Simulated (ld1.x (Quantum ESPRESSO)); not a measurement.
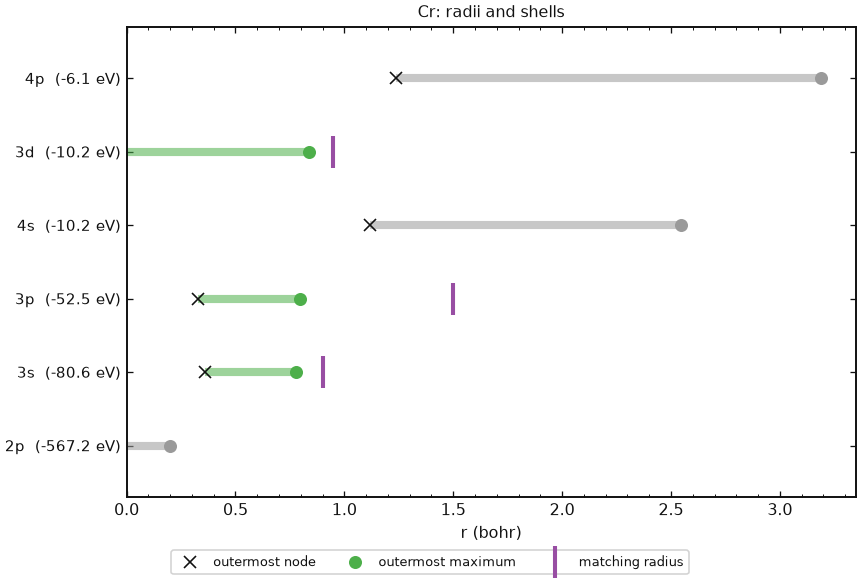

Fig. 1: Outer shells of the all-electron reference atom: each bar runs from the outermost node (or the nucleus) to the outermost maximum of u(r); the tick is the radius chosen for the pseudo-wave. Shells without a tick have no pseudo-wave of their own. Levels, nodes and maxima are from ld1.x, scalar-relativistic.

- Radii against the shells: 3s: 0.90 bohr, outside the maximum; 3p: 1.50 bohr, outside the maximum; 3d: 0.95 bohr, outside the maximum.

## Pseudopotential generation for Cr (part 1 of 2)

System: chromium (Cr, Z = 24), core [Ne], reference valence 3s2 3p6 3d5 4s0 4p0 (an ion of charge +1), valence charge 14.
Method: TM potential, LDA (PZ), scalar-relativistic, made with ld1.x (Quantum ESPRESSO) 7.5.

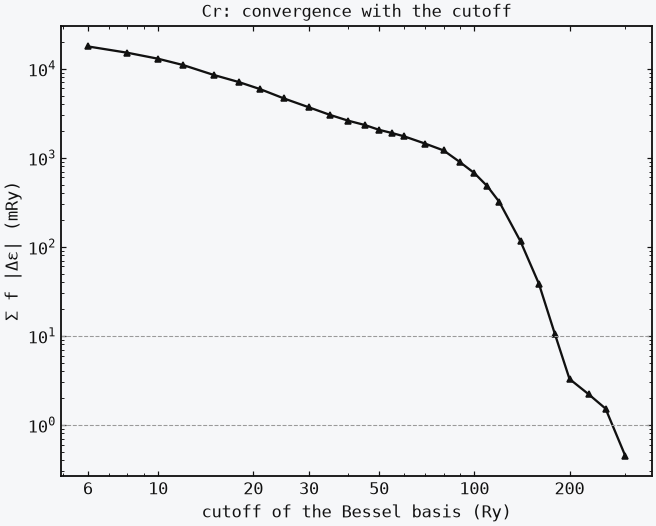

Fig. 2: The pseudo-atom Hamiltonian at the reference potential is diagonalised in spherical Bessel functions (20 bohr box) up to the cutoff. Curve: occupation-weighted sum of the valence levels' distances from their values at 400 Ry.

- Cutoffs for 10 and 1 mRy in the occupation-weighted sum of levels: 200 Ry and 300 Ry, on the ladder of cutoffs that was run.
- Error at 18 Ry: about 7100 mRy.

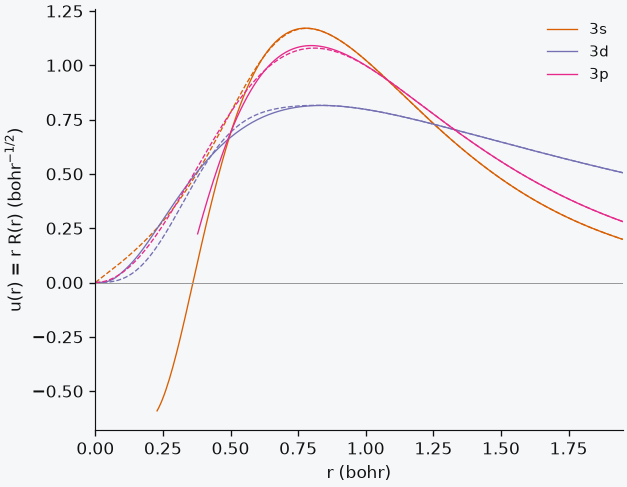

Fig. 3: Partial waves u(r) = r R(r), all-electron (solid) and pseudo (dashed). The innermost oscillations of some all-electron curves aren't drawn. Reference configuration 3s2 3p6 3d5 4s0 4p0.

- Matching radii: 3s at 0.90 bohr; 3d at 0.95 bohr; 3p at 1.50 bohr. The curves merge smoothly, so the plot gives these only roughly.
- Nodes of the pseudo-waves: 3s has no node; 3d has no node; 3p has no node.
- Cutoffs needed: 200 Ry (loose) and 300 Ry (tight), as the cutoffs, on a coarse ladder, from which the occupation-weighted sum of valence levels, in a spherical-Bessel basis at the reference potential, stays within 10 and 1 mRy of its value at 400 Ry.

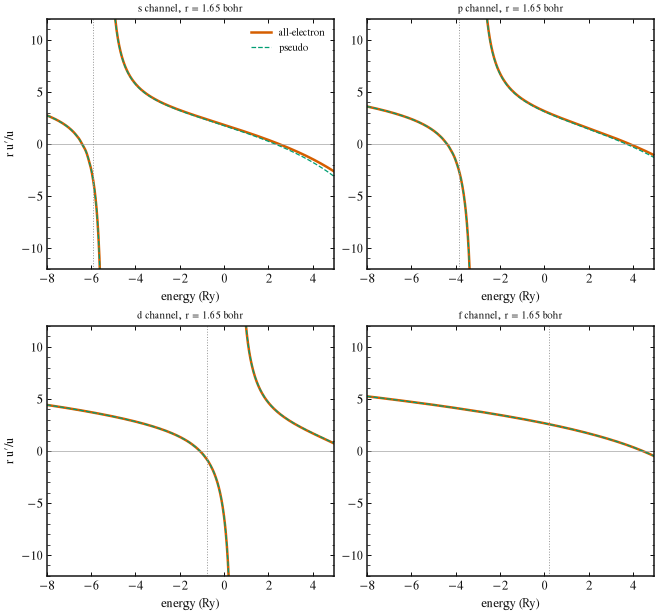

Fig. 4: Logarithmic derivatives r u′/u at the test radius against energy, all-electron atom (solid) and pseudo-atom (dashed). Here u = r R(r). The dotted line marks the reference energy of the channel.

- Ghost states: the plot shows none: pseudo and all-electron curves have the same branches in all channels drawn. The separate test gives: no ghost state below the valence levels in the s, d, f, p channels.
- Poles, where the radial function vanishes at the test radius: s: all-electron at -5.3 Ry, pseudo at -5.3 Ry; p: all-electron at -3.1 Ry, pseudo at -3.1 Ry; d: all-electron at 0.5 Ry, pseudo at 0.5 Ry; f: all-electron at no energy in the range, pseudo at no energy in the range.
- Zeros of the logarithmic derivative: s: all-electron -6.4 and 2.5 Ry, pseudo -6.4 and 2.3 Ry; p: all-electron -4.4 and 3.8 Ry, pseudo -4.4 and 3.7 Ry; d: all-electron -1.1 Ry, pseudo -1.1 Ry; f: all-electron 4.4 Ry, pseudo 4.4 Ry.

These pictures come from the run below.

### Input file
```
 &input
   title='Cr', zed=24., rel=1, dft='PZ', iswitch=3,
   config='[Ar] 3d5 4s0 4p0 4f-2',
   nld=4, rlderiv=1.65, eminld=-8.0, emaxld=5.0, deld=0.04
 /
 &inputp
   pseudotype=2, tm=.true., lloc=1,
   nlcc=.true., new_core_ps=.true.,
   file_pseudopw='Cr.UPF', file_wfcaegen='ae.wfc', file_wfcncgen='nc.wfc', file_beta='beta', file_chi='chi'
 /
4
3S  1  0   2.00   0.00  0.90  0.90  0.0
3D  3  2   5.00   0.00  0.95  0.95  0.0
4F  4  3  -2.00   0.21  1.20  1.20  0.0
3P  2  1   6.00   0.00  1.50  1.50  0.0
 &test
   configts(1)='3s2 3p6 3d5 4s0 4p0'
 /
```

### Input of the test run
```
 &input
   title='Cr', zed=24., rel=1, dft='PZ', iswitch=2,
   config='[Ar] 3d5 4s0 4p0 4f-2'
 /
 &test
   file_pseudo='Cr.UPF', nconf=10,
   configts(1)='3s2 3p6 3d5 4s0 4p0',
   configts(2)='3s2 3p6 3d5 4s1 4p0',
   configts(3)='3s2 3p6 3d4 4s0 4p0',
   configts(4)='3s2 3p6 3d3 4s0 4p0',
   configts(5)='3s2 3p6 3d5 4s0.5 4p0',
   configts(6)='3s2 3p6 3d4 4s2 4p0',
   configts(7)='3s2 3p5 3d5 4s1 4p0',
   configts(8)='3s2 3p6 3d5.5 4s0.5 4p0',
   configts(9)='3s2 3p6 3d5 4s0 4p0', lsdts(9)=1,
   configts(10)='3s2 3p6 3d5 4s1 4p0', lsdts(10)=1
 /
```

Command:
```bash
ld1.x < Cr.in > Cr.out
```

### Output
```
     Program LD1 v.7.5
     --------------------------- All-electron run ----------------------------

     Cr
     scalar relativistic calculation

     atomic number is 24.00
     dft =PZ   lsd =0 sic =0 latt =0  beta=0.20 tr2=1.0E-14
     Exchange-correlation= PZ
                           (   1   1   0   0   0   0   0)
     mesh =1183 r(mesh) =  99.18097 a.u. xmin = -7.00 dx = 0.01250
     1 Ry =  13.60569312 eV, c = 137.03599908

     n l     nl                  e(Ry)          e(Ha)          e(eV)
     1 0     1S 1( 2.00)      -431.7200      -215.8600     -5873.8504
     2 0     2S 1( 2.00)       -49.4155       -24.7078      -672.3327
     2 1     2P 1( 6.00)       -41.6876       -20.8438      -567.1885
     3 0     3S 1( 2.00)        -5.9265        -2.9633       -80.6348
     3 1     3P 1( 6.00)        -3.8556        -1.9278       -52.4585
     3 2     3D 1( 5.00)        -0.7469        -0.3735       -10.1625
     4 0     4S 1( 0.00)        -0.7488        -0.3744       -10.1879
     4 1     4P 1( 0.00)        -0.4485        -0.2243        -6.1023

     final scf error:  8.2E-15 reached in  32 iterations

     Etot =   -2096.430209 Ry,   -1048.215105 Ha,  -28523.386080 eV

     Ekin =    2116.600553 Ry,    1058.300276 Ha,   28797.817584 eV
     Encl =   -4995.587898 Ry,   -2497.793949 Ha,  -67968.435913 eV
     Eh   =     875.328263 Ry,     437.664132 Ha,   11909.447732 eV
     Exc  =     -92.771127 Ry,     -46.385563 Ha,   -1262.215483 eV

     normalization and overlap integrals

     s(1S/1S) =  1.000000  <r> =   0.0637  <r2> =    0.0055  r(max) =   0.0417
     s(2S/2S) =  1.000000  <r> =   0.2939  <r2> =    0.1020  r(max) =   0.2428
     s(2P/2P) =  1.000000  <r> =   0.2602  <r2> =    0.0834  r(max) =   0.1988
     s(3S/3S) =  1.000000  <r> =   0.9050  <r2> =    0.9475  r(max) =   0.7764
     s(3P/3P) =  1.000000  <r> =   0.9691  <r2> =    1.1119  r(max) =   0.7961
     s(3D/3D) =  1.000000  <r> =   1.4127  <r2> =    2.7125  r(max) =   0.8369
     s(4S/4S) =  1.000000  <r> =   3.0226  <r2> =   10.4443  r(max) =   2.5458
     s(4P/4P) =  1.000000  <r> =   3.8322  <r2> =   16.9118  r(max) =   3.1882

     ------------------------ End of All-electron run ------------------------

     --------------------- Generating NC pseudopotential ---------------------

      Generating local pot.: lloc=1, matching radius rcloc =   1.5000

      Computing core charge for nlcc:

       r > 0.45 : true rho core
      Core charge pseudized with two Bessel functions
      Integrated core pseudo-charge :   6.72

      Wfc   3S  rcut= 0.902  Using Troullier-Martins method

      Wfc   3D  rcut= 0.948  Using Troullier-Martins method

      Wfc   4F  rcut= 1.188  Using Troullier-Martins method

     ------------------- End of pseudopotential generation -------------------

     --------------------------- All-electron run ----------------------------

     Cr
     scalar relativistic calculation

     atomic number is 24.00
     dft =PZ   lsd =0 sic =0 latt =0  beta=0.20 tr2=1.0E-14
     Exchange-correlation= PZ
                           (   1   1   0   0   0   0   0)
     mesh =1183 r(mesh) =  99.18097 a.u. xmin = -7.00 dx = 0.01250
     1 Ry =  13.60569312 eV, c = 137.03599908

     n l     nl                  e(Ry)          e(Ha)          e(eV)
     1 0     1S 1( 2.00)      -431.7200      -215.8600     -5873.8504
     2 0     2S 1( 2.00)       -49.4155       -24.7078      -672.3327
     2 1     2P 1( 6.00)       -41.6876       -20.8438      -567.1885
     3 0     3S 1( 2.00)        -5.9265        -2.9633       -80.6348
     3 1     3P 1( 6.00)        -3.8556        -1.9278       -52.4585
     3 2     3D 1( 5.00)        -0.7469        -0.3735       -10.1625
     4 0     4S 1( 0.00)        -0.7488        -0.3744       -10.1879
     4 1     4P 1( 0.00)        -0.4485        -0.2243        -6.1023

     final scf error:  8.2E-15 reached in  32 iterations

     Etot =   -2096.430209 Ry,   -1048.215105 Ha,  -28523.386080 eV

     Ekin =    2116.600553 Ry,    1058.300276 Ha,   28797.817584 eV
     Encl =   -4995.587898 Ry,   -2497.793949 Ha,  -67968.435913 eV
     Eh   =     875.328263 Ry,     437.664132 Ha,   11909.447732 eV
     Exc  =     -92.771127 Ry,     -46.385563 Ha,   -1262.215483 eV

     normalization and overlap integrals

     s(1S/1S) =  1.000000  <r> =   0.0637  <r2> =    0.0055  r(max) =   0.0417
     s(2S/2S) =  1.000000  <r> =   0.2939  <r2> =    0.1020  r(max) =   0.2428
     s(2P/2P) =  1.000000  <r> =   0.2602  <r2> =    0.0834  r(max) =   0.1988
     s(3S/3S) =  1.000000  <r> =   0.9050  <r2> =    0.9475  r(max) =   0.7764
     s(3P/3P) =  1.000000  <r> =   0.9691  <r2> =    1.1119  r(max) =   0.7961
     s(3D/3D) =  1.000000  <r> =   1.4127  <r2> =    2.7125  r(max) =   0.8369
     s(4S/4S) =  1.000000  <r> =   3.0226  <r2> =   10.4443  r(max) =   2.5458
     s(4P/4P) =  1.000000  <r> =   3.8322  <r2> =   16.9118  r(max) =   3.1882

     ------------------------ End of All-electron run ------------------------

     Computing logarithmic derivative in   1.65403
     Computing logarithmic derivative in   1.65403
     Computing the partial wave expansion
     R is outside the sphere for l=    0 j= 0.00
       no projector for channel:   1
     R is outside the sphere for l=    2 j= 0.00
     R is outside the sphere for l=    3 j= 0.00

     ---------------------- Testing the pseudopotential ----------------------

     Cr
     scalar relativistic calculation

     atomic number is 24.00   valence charge is 14.00
     dft =PZ   lsd =0 sic =0 latt =0  beta=0.20 tr2=1.0E-14
     mesh =1183 r(mesh) =  99.18097 xmin = -7.00 dx = 0.01250

     n l     nl             e AE (Ry)        e PS (Ry)    De AE-PS (Ry)
     1 0     3S   1( 2.00)       -5.92655       -5.92667        0.00012
     2 1     3P   1( 6.00)       -3.85563       -3.85563        0.00001
     3 2     3D   1( 5.00)       -0.74693       -0.74688       -0.00005
     2 0     4S   1( 0.00)       -0.74880       -0.75454        0.00574  !
     3 1     4P   1( 0.00)       -0.44851       -0.44991        0.00141

     eps = 4.1E-16  iter = 12

     Etot =   -2096.430209 Ry,   -1048.215105 Ha,  -28523.386080 eV
     Etotps =  -201.703224 Ry,    -100.851612 Ha,   -2744.312168 eV

     Ekin =      88.918830 Ry,      44.459415 Ha,    1209.802312 eV
     Encl =    -369.804511 Ry,    -184.902255 Ha,   -5031.446686 eV
     Ehrt =     139.668071 Ry,      69.834035 Ha,    1900.280908 eV
     Ecxc =     -50.140577 Ry,     -25.070289 Ha,    -682.197308 eV
     (Ecc =     -28.611296 Ry,     -14.305648 Ha,    -389.276513 eV)
     Epseu=     -10.345037 Ry,      -5.172518 Ha,    -140.751395 eV

     ---------------------- End of pseudopotential test ----------------------
```

### Output of the test run (extracts)
```
     ---------------------- Testing the pseudopotential ----------------------

     Cr
     scalar relativistic calculation

     atomic number is 24.00   valence charge is 14.00
     dft =PZ   lsd =0 sic =0 latt =0  beta=0.20 tr2=1.0E-14
     mesh =1183 r(mesh) =  99.18097 xmin = -7.00 dx = 0.01250

     n l     nl             e AE (Ry)        e PS (Ry)    De AE-PS (Ry)
     1 0     3S   1( 2.00)       -5.92655       -5.92667        0.00012
     2 1     3P   1( 6.00)       -3.85563       -3.85563        0.00001
     3 2     3D   1( 5.00)       -0.74693       -0.74688       -0.00005
     2 0     4S   1( 0.00)       -0.74880       -0.75454        0.00574  !
     3 1     4P   1( 0.00)       -0.44851       -0.44991        0.00141

     eps = 4.2E-16  iter = 12

     Etot =   -2096.430209 Ry,   -1048.215105 Ha,  -28523.386080 eV
     Etotps =  -201.703224 Ry,    -100.851612 Ha,   -2744.312168 eV

     Ekin =      88.918830 Ry,      44.459415 Ha,    1209.802312 eV
     Encl =    -369.804511 Ry,    -184.902255 Ha,   -5031.446686 eV
     Ehrt =     139.668071 Ry,      69.834035 Ha,    1900.280908 eV
     Ecxc =     -50.140577 Ry,     -25.070289 Ha,    -682.197308 eV
     (Ecc =     -28.611296 Ry,     -14.305648 Ha,    -389.276513 eV)
     Epseu=     -10.345037 Ry,      -5.172518 Ha,    -140.751395 eV

     ---------------------- End of pseudopotential test ----------------------

     ---------------------- Testing the pseudopotential ----------------------

     Cr
     scalar relativistic calculation

     atomic number is 24.00   valence charge is 14.00
     dft =PZ   lsd =0 sic =0 latt =0  beta=0.20 tr2=1.0E-14
     mesh =1183 r(mesh) =  99.18097 xmin = -7.00 dx = 0.01250

     n l     nl             e AE (Ry)        e PS (Ry)    De AE-PS (Ry)
     1 0     3S   1( 2.00)       -5.40654       -5.40444       -0.00210
     2 1     3P   1( 6.00)       -3.33304       -3.33100       -0.00205
     3 2     3D   1( 5.00)       -0.23010       -0.22778       -0.00233
     2 0     4S   1( 1.00)       -0.30859       -0.31161        0.00302
     3 1     4P   1( 0.00)       -0.07955       -0.07930       -0.00025

     eps = 5.3E-15  iter = 12

     Etot =   -2096.955018 Ry,   -1048.477509 Ha,  -28530.526465 eV
     Etotps =  -202.232358 Ry,    -101.116179 Ha,   -2751.511397 eV
     dEtot_ae =      -0.524809 Ry
     dEtot_ps =      -0.529134 Ry,   Delta E=       0.004325 Ry

     Ekin =      87.981666 Ry,      43.990833 Ha,    1197.051552 eV
     Encl =    -376.892698 Ry,    -188.446349 Ha,   -5127.886391 eV
     Ehrt =     146.747310 Ry,      73.373655 Ha,    1996.598865 eV
     Ecxc =     -50.388834 Ry,     -25.194417 Ha,    -685.575015 eV
     (Ecc =     -28.611296 Ry,     -14.305648 Ha,    -389.276513 eV)
     Epseu=      -9.679801 Ry,      -4.839901 Ha,    -131.700408 eV

     ---------------------- End of pseudopotential test ----------------------

     ---------------------- Testing the pseudopotential ----------------------

     Cr
     scalar relativistic calculation

     atomic number is 24.00   valence charge is 14.00
     dft =PZ   lsd =0 sic =0 latt =0  beta=0.20 tr2=1.0E-14
     mesh =1183 r(mesh) =  99.18097 xmin = -7.00 dx = 0.01250

     n l     nl             e AE (Ry)        e PS (Ry)    De AE-PS (Ry)
     1 0     3S   1( 2.00)       -6.96656       -6.96687        0.00031
     2 1     3P   1( 6.00)       -4.88315       -4.88364        0.00049
     3 2     3D   1( 4.00)       -1.70088       -1.70041       -0.00048
     2 0     4S   1( 0.00)       -1.37919       -1.38904        0.00985  !
     3 1     4P   1( 0.00)       -0.98866       -0.99211        0.00344

     eps = 1.4E-15  iter = 11

     Etot =   -2095.229013 Ry,   -1047.614506 Ha,  -28507.042973 eV
     Etotps =  -200.502244 Ry,    -100.251122 Ha,   -2727.972008 eV
     dEtot_ae =       1.201196 Ry
     dEtot_ps =       1.200980 Ry,   Delta E=       0.000217 Ry

     Ekin =      86.143236 Ry,      43.071618 Ha,    1172.038428 eV
     Encl =    -354.665732 Ry,    -177.332866 Ha,   -4825.473112 eV
     Ehrt =     126.892345 Ry,      63.446173 Ha,    1726.458310 eV
     Ecxc =     -49.294193 Ry,     -24.647096 Ha,    -670.681656 eV
     (Ecc =     -28.611296 Ry,     -14.305648 Ha,    -389.276513 eV)
     Epseu=      -9.577901 Ry,      -4.788950 Ha,    -130.313978 eV

     ---------------------- End of pseudopotential test ----------------------

     ---------------------- Testing the pseudopotential ----------------------

     Cr
     scalar relativistic calculation

     atomic number is 24.00   valence charge is 14.00
     dft =PZ   lsd =0 sic =0 latt =0  beta=0.20 tr2=1.0E-14
     mesh =1183 r(mesh) =  99.18097 xmin = -7.00 dx = 0.01250

     n l     nl             e AE (Ry)        e PS (Ry)    De AE-PS (Ry)
     1 0     3S   1( 2.00)       -8.25534       -8.25507       -0.00027
     2 1     3P   1( 6.00)       -6.15181       -6.15251        0.00070
     3 2     3D   1( 3.00)       -2.89523       -2.89304       -0.00218
     2 0     4S   1( 0.00)       -2.12846       -2.14483        0.01637  !
     3 1     4P   1( 0.00)       -1.65555       -1.66269        0.00714  !

     eps = 2.4E-15  iter = 10

     Etot =   -2092.948657 Ry,   -1046.474329 Ha,  -28476.017156 eV
     Etotps =  -198.223059 Ry,     -99.111530 Ha,   -2696.962113 eV
     dEtot_ae =       3.481552 Ry
     dEtot_ps =       3.480165 Ry,   Delta E=       0.001387 Ry

     Ekin =      80.936116 Ry,      40.468058 Ha,    1101.191954 eV
     Encl =    -335.399567 Ry,    -167.699783 Ha,   -4563.343581 eV
     Ehrt =     112.197851 Ry,      56.098925 Ha,    1526.529529 eV
     Ecxc =     -48.133475 Ry,     -24.066737 Ha,    -654.889289 eV
     (Ecc =     -28.611296 Ry,     -14.305648 Ha,    -389.276513 eV)
     Epseu=      -7.823984 Ry,      -3.911992 Ha,    -106.450725 eV

     ---------------------- End of pseudopotential test ----------------------

     ---------------------- Testing the pseudopotential ----------------------

     Cr
     scalar relativistic calculation

     atomic number is 24.00   valence charge is 14.00
     dft =PZ   lsd =0 sic =0 latt =0  beta=0.20 tr2=1.0E-14
     mesh =1183 r(mesh) =  99.18097 xmin = -7.00 dx = 0.01250

     n l     nl             e AE (Ry)        e PS (Ry)    De AE-PS (Ry)
     1 0     3S   1( 2.00)       -5.65280       -5.65161       -0.00120
     2 1     3P   1( 6.00)       -3.58061       -3.57939       -0.00122
     3 2     3D   1( 5.00)       -0.47606       -0.47469       -0.00137
     2 0     4S   1( 0.50)       -0.52289       -0.52710        0.00421
     3 1     4P   1( 0.00)       -0.25722       -0.25761        0.00039

     eps = 2.3E-16  iter = 12

     Etot =   -2096.747878 Ry,   -1048.373939 Ha,  -28527.708181 eV
     Etotps =  -202.023394 Ry,    -101.011697 Ha,   -2748.668298 eV
     dEtot_ae =      -0.317669 Ry
     dEtot_ps =      -0.320170 Ry,   Delta E=       0.002501 Ry

     Ekin =      88.426150 Ry,      44.213075 Ha,    1203.099066 eV
     Encl =    -373.537114 Ry,    -186.768557 Ha,   -5082.231346 eV
     Ehrt =     143.330711 Ry,      71.665356 Ha,    1950.113670 eV
     Ecxc =     -50.266464 Ry,     -25.133232 Ha,    -683.910081 eV
     (Ecc =     -28.611296 Ry,     -14.305648 Ha,    -389.276513 eV)
     Epseu=      -9.976677 Ry,      -4.988339 Ha,    -135.739608 eV
```

(Continued in part 2.) Outcome of the run: generated.

The calculation behind this needed 1.8 s of wall time on one thread (processor not recorded).
